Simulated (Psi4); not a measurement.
**Run report: C4H4, single-point calculation**

C4H4, SMILES C#CC=C, computed with CCSD/cc-pVDZ, RHF (Psi4 1.11).

A bond length was changed on purpose from its optimised value.

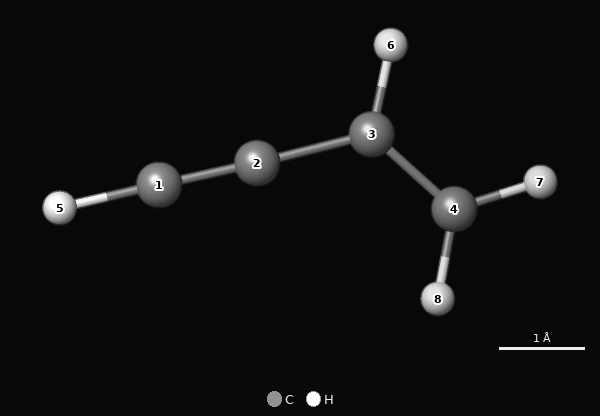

**Figure 1.** The structure (ball-and-stick view, seen on its broad side; atoms are numbered from 1 in the order of the input). Bond lengths as drawn: C–C 1.20 to 1.42 Å and C–H 1.08 to 1.22 Å.

Input file (job.dat)
```
memory 1.6 GB

molecule system {
  0 1
  C     -0.991517     1.482537    -0.817073
  C     -0.244467     0.738337    -0.237833
  C      0.657203    -0.107643     0.456197
  C      0.547523    -1.433923     0.511197
  H     -1.757270     2.231190    -1.409380
  H      1.479613     0.388077     0.965577
  H      1.269513    -2.026933     1.058537
  H     -0.261347    -1.955273     0.013657
  symmetry c1
  no_reorient
  no_com
}

set basis cc-pVDZ
set puream true
set e_convergence 1e-09
set d_convergence 1e-08
set scf_type pk
set num_frozen_docc 4

e_tot, wfn = energy("ccsd", return_wfn=True)
print_variables()
```

Run as:
```bash
psi4 -n 1 job.dat job.out
```

What the program printed
```
Psi4 1.11 release

   => Loading Basis Set <=

    Name: CC-PVDZ
    Role: ORBITAL
    Keyword: BASIS

         ---------------------------------------------------------
                                   SCF
                              RHF Reference
                        1 Threads,   1525 MiB Core
         ---------------------------------------------------------

  ==> Geometry <==

    Molecular point group: c1
    Full point group: C1

    Geometry (in Angstrom), charge = 0, multiplicity = 1:

       Center              X                  Y                   Z               Mass
    ------------   -----------------  -----------------  -----------------  -----------------
         C           -0.991517000000     1.482537000000    -0.817073000000    12.000000000000
         C           -0.244467000000     0.738337000000    -0.237833000000    12.000000000000
         C            0.657203000000    -0.107643000000     0.456197000000    12.000000000000
         C            0.547523000000    -1.433923000000     0.511197000000    12.000000000000
         H           -1.757270000000     2.231190000000    -1.409380000000     1.007825032230
         H            1.479613000000     0.388077000000     0.965577000000     1.007825032230
         H            1.269513000000    -2.026933000000     1.058537000000     1.007825032230
         H           -0.261347000000    -1.955273000000     0.013657000000     1.007825032230

  Running in c1 symmetry.

  Rotational constants: A =      1.65498  B =      0.15695  C =      0.14336 [cm^-1]
  Rotational constants: A =  49615.15179  B =   4705.28304  C =   4297.70736 [MHz]
  Nuclear repulsion =   89.899816965977237

  Charge       = 0
  Multiplicity = 1
  Electrons    = 28
  Nalpha       = 14
  Nbeta        = 14

  ==> Algorithm <==

  SCF Algorithm Type is PK.
  DIIS enabled.
  MOM disabled.
  Fractional occupation disabled.
  Guess Type is SAD.
  Energy threshold   = 1.00e-09
  Density threshold  = 1.00e-08
  Integral threshold = 1.00e-12

  ==> Primary Basis <==

  Basis Set: CC-PVDZ
    Blend: CC-PVDZ
    Number of shells: 36
    Number of basis functions: 76
    Number of Cartesian functions: 80
    Spherical Harmonics?: true
    Max angular momentum: 2

  ==> Integral Setup <==

  Using in-core PK algorithm.
   Calculation information:
      Number of atoms:                   8
      Number of AO shells:              36
      Number of primitives:            108
      Number of atomic orbitals:        80
      Number of basis functions:        76

      Integral cutoff                 1.00e-12
      Number of threads:                 1

  Performing in-core PK
  Using 8564402 doubles for integral storage.
  We computed 214621 shell quartets total.
  Whereas there are 222111 unique shell quartets.

  ==> DiskJK: Disk-Based J/K Matrices <==

    J tasked:                  Yes
    K tasked:                  Yes
    wK tasked:                  No
    Memory [MiB]:             1144
    Schwarz Cutoff:          1E-12

  Minimum eigenvalue in the overlap matrix is 3.1589050703E-04.
  Reciprocal condition number of the overlap matrix is 6.4564961855E-05.
    Using symmetric orthogonalization.

  ==> Pre-Iterations <==

  SCF Guess: Superposition of Atomic Densities via on-the-fly atomic UHF (no occupation information).

   -------------------------
    Irrep   Nso     Nmo
   -------------------------
     A         76      76
   -------------------------
    Total      76      76
   -------------------------

  ==> Iterations <==

                        Total Energy        Delta E     RMS |[F,P]|

   @RHF iter SAD:  -152.61080191817979   -1.52611e+02   0.00000e+00
   @RHF iter   1:  -153.63610064226063   -1.02530e+00   4.07476e-03 ADIIS/DIIS
   @RHF iter   2:  -153.69716036358116   -6.10597e-02   1.50417e-03 ADIIS/DIIS
   @RHF iter   3:  -153.70452672876237   -7.36637e-03   4.89344e-04 ADIIS/DIIS
   @RHF iter   4:  -153.70536084462063   -8.34116e-04   2.36275e-04 ADIIS/DIIS
   @RHF iter   5:  -153.70555382325134   -1.92979e-04   2.61364e-05 DIIS
   @RHF iter   6:  -153.70555913145319   -5.30820e-06   9.76122e-06 DIIS
   @RHF iter   7:  -153.70556020440401   -1.07295e-06   6.01182e-06 DIIS
   @RHF iter   8:  -153.70556075619029   -5.51786e-07   2.56698e-06 DIIS
   @RHF iter   9:  -153.70556091672216   -1.60532e-07   6.93148e-07 DIIS
   @RHF iter  10:  -153.70556092567404   -8.95187e-09   1.80337e-07 DIIS
   @RHF iter  11:  -153.70556092602746   -3.53424e-10   7.33204e-08 DIIS
   @RHF iter  12:  -153.70556092606589   -3.84262e-11   2.80234e-08 DIIS
   @RHF iter  13:  -153.70556092607256   -6.67910e-12   6.62882e-09 DIIS
  Energy and wave function converged.

  ==> Post-Iterations <==

    Orbital Energies [Eh]
    ---------------------

    Doubly Occupied:

       1A    -11.263622     2A    -11.251600     3A    -11.249400
       4A    -11.240910     5A     -1.092035     6A     -1.001693
       7A     -0.837675     8A     -0.694928     9A     -0.646725
      10A     -0.617446    11A     -0.537194    12A     -0.463280
      13A     -0.392806    14A     -0.341477

    Virtual:

      15A      0.117641    16A      0.180518    17A      0.182093
      18A      0.228456    19A      0.243086    20A      0.264983
      21A      0.296553    22A      0.428158    23A      0.455869
      24A      0.503601    25A      0.575210    26A      0.654173
      27A      0.656274    28A      0.690991    29A      0.721517
      30A      0.764306    31A      0.780759    32A      0.797896
      33A      0.823905    34A      0.871487    35A      0.878365
      36A      0.912459    37A      0.958670    38A      0.970804
      39A      1.054372    40A      1.143428    41A      1.179825
      42A      1.186246    43A      1.197828    44A      1.273354
      45A      1.285773    46A      1.305071    47A      1.328083
      48A      1.379364    49A      1.492072    50A      1.566890
      51A      1.603365    52A      1.672638    53A      1.680063
      54A      1.705361    55A      1.740182    56A      1.805349
      57A      1.818515    58A      1.880825    59A      1.954149
      60A      1.975953    61A      1.979851    62A      2.036025
      63A      2.159163    64A      2.208261    65A      2.235847
      66A      2.305820    67A      2.359340    68A      2.520106
      69A      2.591133    70A      2.687213    71A      2.747799
      72A      2.845071    73A      2.917512    74A      3.110040
      75A      3.412383    76A      3.458447

    Final Occupation by Irrep:
              A
    DOCC [    14 ]
    NA   [    14 ]
    NB   [    14 ]

  @RHF Final Energy:  -153.70556092607256

   => Energetics <=

    Nuclear Repulsion Energy =             89.8998169659772373
    One-Electron Energy =                -383.9491723989603997
    Two-Electron Energy =                 140.3437945069105695
    Total Energy =                       -153.7055609260725646

Computation Completed

Properties will be evaluated at   0.000000,   0.000000,   0.000000 [a0]

Properties computed using the SCF density matrix

 Multipole Moments:

 ------------------------------------------------------------------------------------
     Multipole            Electronic (a.u.)      Nuclear  (a.u.)        Total (a.u.)
 ------------------------------------------------------------------------------------

 L = 1.  Multiply by 2.5417464519 to convert [e a0] to [Debye]
 Dipole X            :         -0.9895798            1.0260476            0.0364678
 Dipole Y            :         -5.2402185            5.1266550           -0.1135635
 Dipole Z            :         -0.1594070            0.1952446            0.0358376
 Magnitude           :                                                    0.1245428

 ------------------------------------------------------------------------------------

	total time  =          1 seconds =       0.02 minutes
 MINTS: Wrapper to libmints.

   Calculation information:
      Number of threads:                 1
      Number of atoms:                   8
      Number of AO shells:              36
      Number of SO shells:              36
      Number of primitives:            108
      Number of atomic orbitals:        80
      Number of basis functions:        76

      Number of irreps:                  1
      Integral cutoff                 1.00e-12
      Number of functions per irrep: [  76 ]

 OEINTS: Overlap, kinetic, potential, dipole, and quadrupole integrals
         stored in file 35.

      Computing two-electron integrals...done
      Computed 4088524 non-zero two-electron integrals.
        Stored in file 33.

	Wfn Parameters:
	--------------------
	Wavefunction         = CCSD
	Number of irreps     = 1
	Number of MOs        = 76
	Number of active MOs = 72
	AO-Basis             = NONE
	Semicanonical        = false
	Reference            = RHF
	Print Level          = 1

	IRREP	# MOs	# FZDC	# DOCC	# SOCC	# VIRT	# FZVR
	-----	-----	------	------	------	------	------
	 A	   76	    4	    10	    0	    62	    0
	Transforming integrals...
	IWL integrals will be deleted.
	(OO|OO)...
	Presorting SO-basis two-electron integrals.
	Sorting File: SO Ints (nn|nn) nbuckets = 1
	Constructing frozen core operators
	Starting first half-transformation.
	Sorting half-transformed integrals.
	First half integral transformation complete.
	Starting second half-transformation.
	Two-electron integral transformation complete.
	(OO|OV)...
	Starting second half-transformation.
	Two-electron integral transformation complete.
	(OO|VV)...
	Starting second half-transformation.
	Two-electron integral transformation complete.
	(OV|OO)...
	Starting first half-transformation.
	Sorting half-transformed integrals.
	First half integral transformation complete.
	Starting second half-transformation.
	Two-electron integral transformation complete.
	(OV|OV)...
	Starting second half-transformation.
	Two-electron integral transformation complete.
	(OV|VV)...
	Starting second half-transformation.
	Two-electron integral transformation complete.
	(VV|OO)...
	Starting first half-transformation.
	Sorting half-transformed integrals.
	First half integral transformation complete.
	Starting second half-transformation.
	Two-electron integral transformation complete.
	(VV|OV)...
	Starting second half-transformation.
	Two-electron integral transformation complete.
	(VV|VV)...
	Starting second half-transformation.
	Two-electron integral transformation complete.
	Frozen core energy     =   -173.29811272124141

	Size of irrep 0 of <ab|cd> integrals:     14.776 (MW) /    118.211 (MB)
	Total:                                    14.776 (MW) /    118.211 (MB)

	Size of irrep 0 of <ia|bc> integrals:      2.383 (MW) /     19.066 (MB)
	Total:                                     2.383 (MW) /     19.066 (MB)

	Size of irrep 0 of tijab amplitudes:       0.384 (MW) /      3.075 (MB)
	Total:                                     0.384 (MW) /      3.075 (MB)

	Nuclear Rep. energy          =     89.89981696597724
	SCF energy                   =   -153.70556092607256
	One-electron energy          =   -127.36401244653172
	Two-electron energy          =     57.05674727572251
	Reference energy             =   -153.70556092607336

	total time  =          2 seconds =       0.03 minutes
            **************************
            *                        *
            *        CCENERGY        *
            *                        *
            **************************

    Nuclear Rep. energy (wfn)     =   89.899816965977237
    SCF energy          (wfn)     = -153.705560926072565
    Reference energy    (file100) = -153.705560926073360

    Input parameters:
    -----------------
    Wave function   =     CCSD
    Reference wfn   =     RHF
    Brueckner       =     No
    Memory (Mbytes) =     1600.0
    Maxiter         =     50
    R_Convergence   =     1.0e-07
    E_Convergence   =     1.0e-09
    Restart         =     Yes
    DIIS            =     Yes
    AO Basis        =     NONE
    ABCD            =     NEW
    Cache Level     =     2
    Cache Type      =     LOW
    Print Level     =     1
    Num. of threads =     1
    # Amps to Print =     10
    Print MP2 Amps? =     No
    Analyze T2 Amps =     No
    Print Pair Ener =     No
    Local CC        =     No
    SCS-MP2         =     False
    SCSN-MP2        =     False
    SCS-CCSD        =     False

MP2 correlation energy -0.5158353356424777
                Solving CC Amplitude Equations
                ------------------------------
  Iter             Energy              RMS        T1Diag      D1Diag    New D1Diag    D2Diag
  ----     ---------------------    ---------   ----------  ----------  ----------   --------
     0        -0.515835335642478    0.000e+00    0.000000    0.000000    0.000000    0.168258
     1        -0.528450218748992    7.476e-02    0.009483    0.024960    0.024960    0.175920
     2        -0.545318889727689    3.069e-02    0.010251    0.026701    0.026701    0.190841
     3        -0.549420435060573    1.296e-02    0.011728    0.031108    0.031108    0.199046
     4        -0.549705819928840    4.392e-03    0.011848    0.031497    0.031497    0.201896
     5        -0.549863743253965    1.635e-03    0.011879    0.031754    0.031754    0.202980
     6        -0.549858716291572    4.568e-04    0.011870    0.031763    0.031763    0.203122
     7        -0.549857951328391    1.653e-04    0.011871    0.031787    0.031787    0.203137
     8        -0.549859117239534    6.878e-05    0.011873    0.031800    0.031800    0.203142
     9        -0.549858086362479    2.361e-05    0.011875    0.031806    0.031806    0.203143
    10        -0.549857493798437    8.214e-06    0.011875    0.031808    0.031808    0.203142
    11        -0.549857673647180    3.017e-06    0.011875    0.031808    0.031808    0.203143
    12        -0.549857630064426    1.110e-06    0.011875    0.031808    0.031808    0.203143
    13        -0.549857664717736    3.706e-07    0.011875    0.031808    0.031808    0.203144
    14        -0.549857671430049    1.324e-07    0.011875    0.031809    0.031809    0.203144
    15        -0.549857669740808    4.568e-08    0.011875    0.031809    0.031809    0.203144
    16        -0.549857670481548    2.005e-08    0.011875    0.031809    0.031809    0.203144
    17        -0.549857670961470    6.200e-09    0.011875    0.031809    0.031809    0.203144

    Iterations converged.

    Largest TIA Amplitudes:
              9  14         0.0243378044
              7  12         0.0180530432
              8  11        -0.0126023534
              8  16        -0.0098040995
              8  22        -0.0096317126
              9  25        -0.0095996841
              9   0        -0.0095456314
              7  28         0.0093766390
              9  44         0.0079958943
              8  21         0.0076140108

    Largest TIjAb Amplitudes:
      9   9   0   0        -0.1060300549
      8   8   4   4        -0.0559061804
      7   7   0   0        -0.0551343397
      7   9   0   6        -0.0533484340
      9   7   6   0        -0.0533484340
      7   7   6   6        -0.0419206542
      9   9   6   6        -0.0407309471
      8   8   2   4        -0.0387354840
      8   8   4   2        -0.0387354840
      7   9   6   0        -0.0365605818

    SCF energy       (wfn)                    = -153.705560926072565
    Reference energy (file100)                = -153.705560926073360

    Opposite-spin MP2 correlation energy      =   -0.388722045406703
    Same-spin MP2 correlation energy          =   -0.127113290235775
    Singles MP2 correlation energy            =   -0.000000000000000
    MP2 correlation energy                    =   -0.515835335642478
      * MP2 total energy                      = -154.221396261715824

    Opposite-spin CCSD correlation energy     =   -0.438742991946097
    Same-spin CCSD correlation energy         =   -0.111114679015374
    Singles CCSD correlation energy           =    0.000000000000000
    CCSD correlation energy                   =   -0.549857670961470
      * CCSD total energy                     = -154.255418597034833

  Variable Map:
  ----------------------------------------------------------------------------
  "CC D1 DIAGNOSTIC"                      =>       0.031808525818
  "CC D2 DIAGNOSTIC"                      =>       0.203143677888
  "CC NEW D1 DIAGNOSTIC"                  =>       0.031808525818
  "CC T1 DIAGNOSTIC"                      =>       0.011875452940
  "CCSD CORRELATION ENERGY"               =>      -0.549857670961
  "CCSD DOUBLES ENERGY"                   =>      -0.549857670961
  "CCSD ITERATIONS"                       =>      17.000000000000
  "CCSD OPPOSITE-SPIN CORRELATION ENERGY" =>      -0.438742991946
  "CCSD SAME-SPIN CORRELATION ENERGY"     =>      -0.111114679015
  "CCSD SINGLES ENERGY"                   =>       0.000000000000
  "CCSD TOTAL ENERGY"                     =>    -154.255418597035
  "CURRENT CORRELATION ENERGY"            =>      -0.549857670961
  "CURRENT ENERGY"                        =>    -154.255418597035
  "CURRENT REFERENCE ENERGY"              =>    -153.705560926073
  "DD SOLVATION ENERGY"                   =>       0.000000000000
  "HF KINETIC ENERGY"                     =>     153.355757811583
  "HF POTENTIAL ENERGY"                   =>    -307.061318737655
  "HF TOTAL ENERGY"                       =>    -153.705560926073
  "HF VIRIAL RATIO"                       =>       2.002280991073
  "MP2 CORRELATION ENERGY"                =>      -0.515835335642
  "MP2 DOUBLES ENERGY"                    =>      -0.515835335642
  "MP2 OPPOSITE-SPIN CORRELATION ENERGY"  =>      -0.388722045407
  "MP2 SAME-SPIN CORRELATION ENERGY"      =>      -0.127113290236
  "MP2 SINGLES ENERGY"                    =>      -0.000000000000
  "MP2 TOTAL ENERGY"                      =>    -154.221396261716
  "NUCLEAR REPULSION ENERGY"              =>      89.899816965977
  "ONE-ELECTRON ENERGY"                   =>    -383.949172398960
  "PCM POLARIZATION ENERGY"               =>       0.000000000000
  "PE ENERGY"                             =>       0.000000000000
  "SCF ITERATION ENERGY"                  =>    -153.705560926073
  "SCF ITERATIONS"                        =>      13.000000000000
  "SCF TOTAL ENERGY"                      =>    -153.705560926073
  "TWO-ELECTRON ENERGY"                   =>     140.343794506911

  Array Variable Map:
  ----------------------------------------------------------------------------
  "CURRENT DIPOLE"                        =>       0.036467757245 ... 0.035837587735 1 by 3
  "SCF DIPOLE"                            =>       0.036467757245 ... 0.035837587735 1 by 3
  "SCF TOTAL ENERGIES"                    =>    -152.610801918180 ... -153.705560926073 1 by 14

    Psi4 run time: 0:00:08.78
```

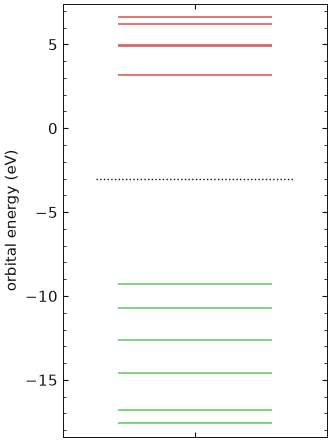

**Figure 2.** Orbital energies near the frontier (SCF reference); the dotted line parts filled from empty levels, and levels within 0.02 eV of each other stand side by side. Highest filled −9.29 eV, lowest empty 3.20 eV, 12.49 eV apart.

Results in brief

```json
{"quantity": "outcome", "value": "converged"}
{"quantity": "total energy", "value": "−154.255419 hartree"}
{"quantity": "SCF energy", "value": "−153.705561 hartree"}
{"quantity": "MP2 energy", "value": "−154.221396 hartree"}
{"quantity": "CCSD energy", "value": "−154.255419 hartree"}
{"quantity": "correlation energy", "value": "−0.549858 hartree"}
{"quantity": "basis functions", "value": "76"}
{"quantity": "T1 diagnostic", "value": "0.012"}
{"quantity": "HOMO of the SCF reference", "value": "−9.29 eV"}
{"quantity": "LUMO of the SCF reference", "value": "3.20 eV"}
{"quantity": "hardware", "value": "1 thread of Intel Xeon (Granite Rapids), 64 GiB of memory available, shared host"}
{"quantity": "wall time", "value": "9.6 s"}
{"quantity": "peak memory", "value": "0.46 GiB"}
```
